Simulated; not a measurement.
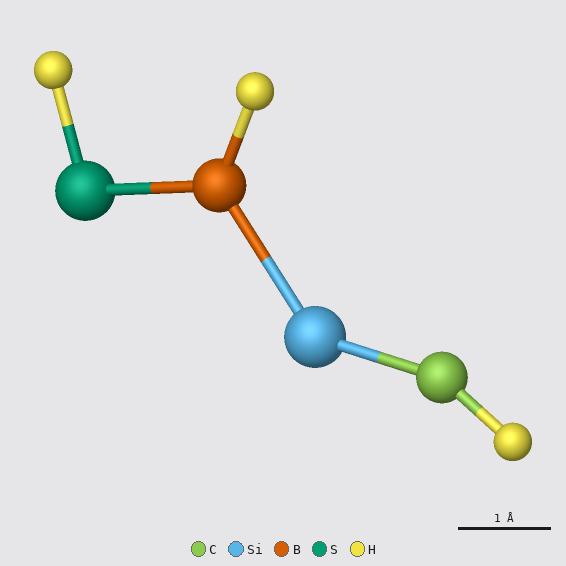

(Drawn from a calculation with the program.)

The picture shows a molecular structure as a ball-and-stick model. Every bond is drawn as one stick, whatever its order.

**Give the formula.**

CH₃BSSi, 7 atoms: 1 carbon, 3 hydrogen, 1 boron, 1 sulfur and 1 silicon.

**How many bonds of each kind are drawn?**

1 C–Si, 1 B–Si, 1 C–H, 1 B–S, 1 B–H, 1 S–H. Sticks follow a distance rule.

Run time: the run behind this (7 atoms in its input) needed 22 s of wall time on 2 threads of Arm Neoverse V2. The host was shared, so the time is rough. The program was a development build.
